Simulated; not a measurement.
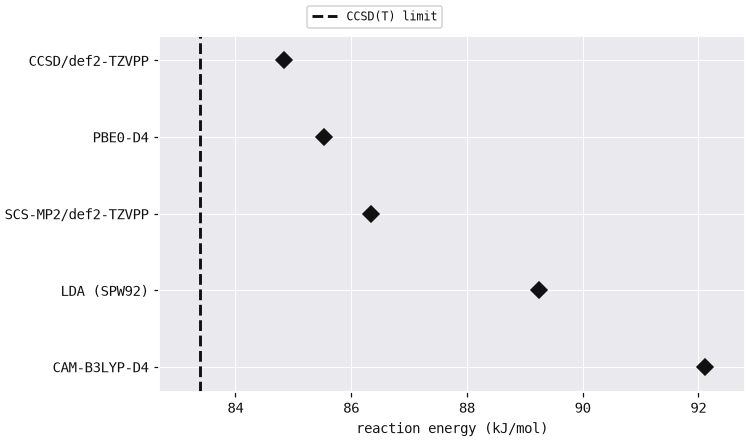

Electronic reaction energy of BN₂H₄Br (NB(N)Br) + CH₄ (C) → CH₅BBrN (CB(N)Br) + NH₃ (N) (SMILES in brackets) at several levels (functionals in def2-TZVPP unless a basis is named), isolated molecules at PBE0-D4 triple-zeta geometries, minima by their frequencies, no zero-point or thermal terms. The line is frozen-core CCSD(T) at the basis limit (MP2 extrapolated from triple and quadruple zeta, plus CCSD(T) less MP2 in a smaller set). The distance of CCSD/def2-TZVPP and SCS-MP2/def2-TZVPP to the limit includes basis error.

Which level comes closest to the line (CCSD(T) limit), and which misses most?

Closest CCSD/def2-TZVPP (84.8 kJ/mol), against 83.4 kJ/mol; farthest CAM-B3LYP-D4 (92.1 kJ/mol).

What do zero-point energy and temperature add?

Zero-point change 0.5 kJ/mol; at 298.15 K and 1 bar the CCSD(T) limit plus thermal terms gives an enthalpy of reaction of 84.0 and a free energy of 79.1 kJ/mol (harmonic PBE0-D4 modes, ideal gas).

Note: no scalar relativity up to krypton; outer-core shells are correlated without core-valence functions, which makes the correlated values less sure.
